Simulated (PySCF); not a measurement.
**Saddle-point search, with input and output: C4H8GeO2 (part 1 of 2)**

System: C4H8GeO2.
Method: PBE0-D3(BJ)/def2-SVP saddle search from the GFN2-xTB point and Hessian, gas phase (PySCF 2.14.0).

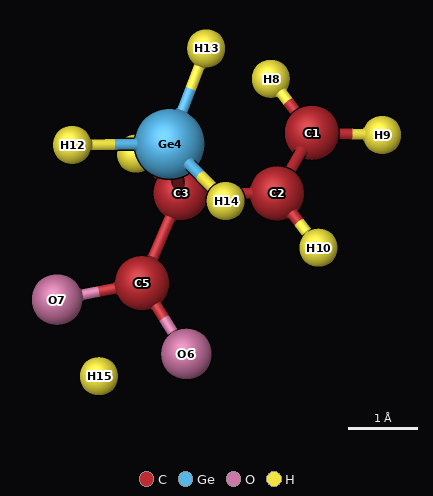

The starting structure (ball-and-stick view, seen at a tilt; atoms are numbered from 1 in the order of the input). Sticks mark near contacts. Bond lengths as drawn: C–C 1.32 to 1.48 Å, C–Ge 2.02 Å, C–H 1.08 to 1.09 Å, C–O 1.27 Å and Ge–H 1.49 to 1.50 Å.

Input
```
{"job": {"xc": "PBE0", "basis": "def2-SVP", "kind": "refine"}, "charge": 0, "multiplicity": 1}
C     -2.351991    -0.190742    -0.743367
C     -1.034409    -0.200788    -0.839187
C     -0.122520    -0.309278     0.326873
Ge     0.686397     1.481277     0.781948
C      1.123198    -1.019086     0.064582
O      1.701670    -1.122088    -1.060453
O      1.864742    -1.513595     0.971508
H     -2.851690    -0.274593     0.208603
H     -2.982351    -0.106571    -1.611197
H     -0.540327    -0.124409    -1.798800
H     -0.610344    -0.704781     1.218018
H      1.604867     1.340185     1.951174
H     -0.442830     2.412280     1.102123
H      1.436927     1.998509    -0.400369
H      2.518662    -1.666320    -0.171454
```

The first line tells a small driver script what to run in PySCF; the rest is the geometry in Å.

Hardware: 1 CPU thread, shared host.

Run as:
```bash
OMP_NUM_THREADS=1 python <driver script> task.json out
```

The program's output
```
step      E/eV     max force
  0    -64859.31426   1.2431
  1    -64859.45805   0.4522
  2    -64859.48637   0.3063
  3    -64859.49885   0.1238
  4    -64859.49620   0.3566
  5    -64859.50153   0.0642
  6    -64859.50218   0.0908
  7    -64859.50269   0.1167
  8    -64859.50223   0.1469
  9    -64859.50260   0.0956
 10    -64859.50261   0.1132
 11    -64859.50295   0.0717
 12    -64859.50300   0.0871
 13    -64859.50316   0.0782
 14    -64859.50332   0.0973
 15    -64859.50352   0.0356
 16    -64859.50358   0.0303
 17    -64859.50363   0.0082
```

Trajectory as extended XYZ (Å, eV, eV/Å), 18 frames, from step=0 to step=17
```
15
Properties=species:S:1:pos:R:3:forces:R:3 step=0 energy=-64859.31426
C    -2.3520   -0.1907   -0.7434   -0.2830   0.0020  -0.0320
C    -1.0344   -0.2008   -0.8392    0.4740   0.0220   0.3140
C    -0.1225   -0.3093    0.3269    0.1910   0.3660  -0.2990
Ge    0.6864    1.4813    0.7819   -0.6430  -0.1600   0.0920
C     1.1232   -1.0191    0.0646    0.9950  -0.7440   0.0430
O     1.7017   -1.1221   -1.0605    0.0680  -0.1260  -0.2840
O     1.8647   -1.5136    0.9715    0.2240  -0.2600  -0.0260
H    -2.8517   -0.2746    0.2086   -0.2600  -0.0450   0.5480
H    -2.9824   -0.1066   -1.6112   -0.3190   0.0630  -0.5300
H    -0.5403   -0.1244   -1.7988    0.1770   0.0450  -0.4680
H    -0.6103   -0.7048    1.2180   -0.0290   0.0160   0.3250
H     1.6049    1.3402    1.9512    0.4570  -0.1540   0.6230
H    -0.4428    2.4123    1.1021   -0.5930   0.4350   0.1730
H     1.4369    1.9985   -0.4004    0.3760   0.1550  -0.7070
H     2.5187   -1.6663   -0.1715   -0.8350   0.3860   0.2270
15
Properties=species:S:1:pos:R:3:forces:R:3 step=1 energy=-64859.45805
C    -2.3357   -0.1764   -0.7468   -0.1850   0.0080   0.0100
C    -1.0119   -0.2099   -0.8412    0.2650   0.0140   0.1010
C    -0.0844   -0.2927    0.3202    0.0520   0.1900  -0.0970
Ge    0.6487    1.5221    0.8019   -0.2000  -0.0930   0.0090
C     1.1487   -1.0442    0.0575    0.3800  -0.2450   0.0100
O     1.6890   -1.2040   -1.0833   -0.0660  -0.0400   0.0110
O     1.8963   -1.5363    0.9596    0.0240  -0.0960  -0.0350
H    -2.8450   -0.2170    0.2137   -0.1000  -0.0130   0.2310
H    -2.9625   -0.1134   -1.6301   -0.1360   0.0310  -0.2340
H    -0.5258   -0.1779   -1.8167    0.0720   0.0270  -0.1770
H    -0.5665   -0.6737    1.2287    0.0130   0.0100   0.1120
H     1.6056    1.3506    1.9715    0.1420  -0.0260   0.2140
H    -0.5178    2.4275    1.1666   -0.2350   0.1160   0.0580
H     1.3885    2.0651   -0.4105    0.1070   0.0750  -0.2420
H     2.4727   -1.7198   -0.1912   -0.1320   0.0400   0.0290
15
Properties=species:S:1:pos:R:3:forces:R:3 step=2 energy=-64859.48637
C    -2.3210   -0.1719   -0.7425   -0.0680   0.0010  -0.0150
C    -0.9929   -0.1915   -0.8333    0.1230  -0.0230   0.0590
C    -0.0604   -0.2823    0.3273    0.0510   0.0410  -0.0050
Ge    0.6315    1.5465    0.7929   -0.1000  -0.0270   0.0120
C     1.1598   -1.0676    0.0652    0.2580  -0.1600   0.0410
O     1.7064   -1.2033   -1.0730    0.0170  -0.0340  -0.1080
O     1.8710   -1.6329    0.9545   -0.0270  -0.0050  -0.0500
H    -2.8352   -0.2370    0.2175   -0.0510  -0.0090   0.1290
H    -2.9446   -0.0970   -1.6325   -0.0520   0.0260  -0.0940
H    -0.5083   -0.1347   -1.8109    0.0530   0.0180  -0.1030
H    -0.5445   -0.6569    1.2398    0.0030   0.0180   0.0400
H     1.6196    1.4071    1.9532    0.0590   0.0080   0.0840
H    -0.5729    2.4080    1.1833   -0.0660   0.0180   0.0140
H     1.3305    2.1073   -0.4471    0.0230   0.0480  -0.0840
H     2.4611   -1.7938   -0.1945   -0.2240   0.0820   0.0820
15
Properties=species:S:1:pos:R:3:forces:R:3 step=3 energy=-64859.49885
C    -2.2980   -0.1689   -0.7377   -0.0120  -0.0090   0.0050
C    -0.9678   -0.1690   -0.8328    0.0330  -0.0150   0.0120
C    -0.0343   -0.2787    0.3266    0.0700   0.0250  -0.0730
Ge    0.6181    1.5628    0.7851   -0.0470   0.0530  -0.0060
C     1.1686   -1.0957    0.0669    0.0330  -0.0110  -0.0050
O     1.7117   -1.2638   -1.0716   -0.0950   0.0310   0.0730
O     1.8517   -1.6821    0.9622   -0.0450   0.0120  -0.0150
H    -2.8076   -0.2836    0.2242    0.0030   0.0110   0.0080
H    -2.9256   -0.0598   -1.6239   -0.0190   0.0040  -0.0270
H    -0.4837   -0.0619   -1.8099   -0.0020  -0.0110  -0.0110
H    -0.5249   -0.6443    1.2396   -0.0010  -0.0040   0.0230
H     1.6391    1.4795    1.9287    0.0080  -0.0060   0.0200
H    -0.6265    2.3631    1.1971    0.0140  -0.0100   0.0160
H     1.2586    2.1724   -0.4714   -0.0130  -0.0150   0.0030
H     2.4207   -1.8700   -0.1832    0.0740  -0.0550  -0.0220
15
Properties=species:S:1:pos:R:3:forces:R:3 step=4 energy=-64859.49620
C    -2.2811   -0.1878   -0.7502    0.0430   0.0160   0.0100
C    -0.9498   -0.1576   -0.8386   -0.0400   0.0080   0.0180
C    -0.0195   -0.2481    0.3266    0.0590  -0.0830  -0.0060
Ge    0.6135    1.5954    0.7890    0.0170   0.0580  -0.0300
C     1.1643   -1.0995    0.0733    0.2490  -0.2040   0.0380
O     1.6992   -1.2820   -1.0650    0.0040  -0.0010   0.0360
O     1.8165   -1.7314    0.9645   -0.0520   0.0820  -0.1790
H    -2.7916   -0.3095    0.2107    0.0020   0.0060  -0.0020
H    -2.9074   -0.0925   -1.6394   -0.0100  -0.0020  -0.0170
H    -0.4634   -0.0441   -1.8141   -0.0030  -0.0100   0.0000
H    -0.5174   -0.6046    1.2407    0.0000  -0.0090  -0.0140
H     1.6807    1.5072    1.8934   -0.0110   0.0070  -0.0230
H    -0.6283    2.3613    1.2782    0.0480  -0.0340  -0.0210
H     1.1892    2.2432   -0.4844   -0.0350  -0.0300   0.0710
H     2.3952   -1.9501   -0.1848   -0.2720   0.1970   0.1200
15
Properties=species:S:1:pos:R:3:forces:R:3 step=5 energy=-64859.50153
C    -2.2903   -0.1620   -0.7405    0.0010  -0.0020  -0.0100
C    -0.9600   -0.1763   -0.8366    0.0050   0.0020   0.0270
C    -0.0257   -0.2731    0.3241    0.0210   0.0090  -0.0350
Ge    0.6093    1.5726    0.7892   -0.0360   0.0050  -0.0080
C     1.1718   -1.0985    0.0667    0.0130   0.0130  -0.0280
O     1.7043   -1.2768   -1.0738   -0.0070  -0.0030   0.0120
O     1.8512   -1.6892    0.9596    0.0250  -0.0300   0.0510
H    -2.7987   -0.2506    0.2242   -0.0120   0.0060   0.0210
H    -2.9184   -0.0651   -1.6282   -0.0090   0.0020  -0.0150
H    -0.4771   -0.0944   -1.8161    0.0140  -0.0040  -0.0220
H    -0.5164   -0.6362    1.2387   -0.0030  -0.0060   0.0070
H     1.6403    1.4888    1.9231    0.0220  -0.0040   0.0240
H    -0.6385    2.3534    1.2261    0.0030  -0.0090   0.0060
H     1.2299    2.1998   -0.4667   -0.0030   0.0030  -0.0160
H     2.4182   -1.8923   -0.1898   -0.0350   0.0170  -0.0140
15
Properties=species:S:1:pos:R:3:forces:R:3 step=6 energy=-64859.50218
C    -2.2852   -0.1425   -0.7427    0.0150   0.0000   0.0160
C    -0.9548   -0.1878   -0.8389   -0.0190  -0.0020  -0.0190
C    -0.0208   -0.2793    0.3224   -0.0070   0.0220   0.0010
Ge    0.5997    1.5701    0.7905   -0.0170   0.0520  -0.0090
C     1.1786   -1.1003    0.0677   -0.0300  -0.0060   0.0280
O     1.7093   -1.2790   -1.0726   -0.0010   0.0100  -0.0250
O     1.8586   -1.6927    0.9612   -0.0160   0.0220  -0.0190
H    -2.7959   -0.1947    0.2253    0.0160   0.0030  -0.0270
H    -2.9118   -0.0546   -1.6331    0.0020   0.0030   0.0020
H    -0.4700   -0.1406   -1.8214   -0.0130   0.0020   0.0240
H    -0.5105   -0.6442    1.2369   -0.0050   0.0000   0.0100
H     1.6511    1.4918    1.9111   -0.0190   0.0030  -0.0270
H    -0.6563    2.3276    1.2541    0.0460  -0.0250  -0.0080
H     1.1897    2.2185   -0.4742   -0.0250  -0.0280   0.0470
H     2.4183   -1.8924   -0.1865    0.0720  -0.0550   0.0060
15
Properties=species:S:1:pos:R:3:forces:R:3 step=7 energy=-64859.50269
C    -2.2772   -0.1264   -0.7464    0.0130  -0.0040  -0.0070
C    -0.9476   -0.1915   -0.8416   -0.0190   0.0020   0.0070
C    -0.0146   -0.2818    0.3212   -0.0190   0.0050  -0.0360
Ge    0.5843    1.5731    0.7931    0.0460  -0.0150  -0.0070
C     1.1843   -1.1066    0.0692    0.0110   0.0100  -0.0920
O     1.7054   -1.3119   -1.0734   -0.0020  -0.0040   0.0840
O     1.8687   -1.6800    0.9677    0.0570  -0.0530   0.0870
H    -2.7888   -0.1628    0.2213    0.0070   0.0010  -0.0110
H    -2.9020   -0.0374   -1.6381    0.0030   0.0010   0.0060
H    -0.4613   -0.1581   -1.8233   -0.0080   0.0010   0.0050
H    -0.5050   -0.6488    1.2348   -0.0030  -0.0010   0.0050
H     1.6609    1.5013    1.8890   -0.0120   0.0080  -0.0120
H    -0.6693    2.3073    1.2884   -0.0050  -0.0050   0.0050
H     1.1369    2.2368   -0.4773   -0.0070  -0.0020   0.0090
H     2.4253   -1.9133   -0.1847   -0.0620   0.0560  -0.0440
15
Properties=species:S:1:pos:R:3:forces:R:3 step=8 energy=-64859.50223
C    -2.2738   -0.1042   -0.7483    0.0600  -0.0070   0.0260
C    -0.9454   -0.2054   -0.8435   -0.0680   0.0060  -0.0190
C    -0.0144   -0.2948    0.3206   -0.0030  -0.0080   0.0540
Ge    0.5773    1.5639    0.7879   -0.0260   0.0360   0.0110
C     1.1902   -1.1112    0.0730   -0.0560   0.0220   0.1340
O     1.7209   -1.2913   -1.0645    0.0300  -0.0020  -0.1370
O     1.8739   -1.6972    0.9705   -0.0580   0.0510  -0.1040
H    -2.7858   -0.1069    0.2211    0.0290  -0.0040  -0.0430
H    -2.8971   -0.0152   -1.6407   -0.0010  -0.0020  -0.0040
H    -0.4584   -0.2020   -1.8263   -0.0230   0.0060   0.0340
H    -0.5050   -0.6601    1.2353   -0.0020   0.0070  -0.0100
H     1.6725    1.5059    1.8661   -0.0060   0.0000  -0.0190
H    -0.6819    2.2749    1.3142    0.0510  -0.0200  -0.0230
H     1.0943    2.2432   -0.4907   -0.0140  -0.0180   0.0320
H     2.4327   -1.8996   -0.1746    0.0890  -0.0650   0.0680
15
Properties=species:S:1:pos:R:3:forces:R:3 step=9 energy=-64859.50260
C    -2.2753   -0.0983   -0.7515    0.0140  -0.0010  -0.0060
C    -0.9482   -0.2074   -0.8427   -0.0150   0.0020   0.0060
C    -0.0184   -0.2986    0.3226   -0.0040   0.0040  -0.0230
Ge    0.5732    1.5594    0.7916    0.0460   0.0010  -0.0170
C     1.1905   -1.1085    0.0747    0.0380  -0.0380  -0.0470
O     1.7224   -1.2999   -1.0648    0.0040  -0.0010   0.0520
O     1.8783   -1.6772    0.9754    0.0290  -0.0250   0.0310
H    -2.7892   -0.0952    0.2153    0.0030  -0.0050  -0.0010
H    -2.8955   -0.0077   -1.6461    0.0030  -0.0050   0.0030
H    -0.4604   -0.2087   -1.8239   -0.0010   0.0050  -0.0010
H    -0.5083   -0.6680    1.2353   -0.0020   0.0000   0.0070
H     1.6815    1.4970    1.8566   -0.0190   0.0060  -0.0170
H    -0.6763    2.2731    1.3237   -0.0130   0.0070   0.0130
H     1.0788    2.2346   -0.4923   -0.0030  -0.0020   0.0180
H     2.4469   -1.8946   -0.1740   -0.0790   0.0510  -0.0170
```

The PySCF run behind this (15 atoms in its input) took 5 min of wall time on one thread of Arm Neoverse V1, with a peak memory of 0.63 GiB. The machine was shared with other jobs, which can slow a run.
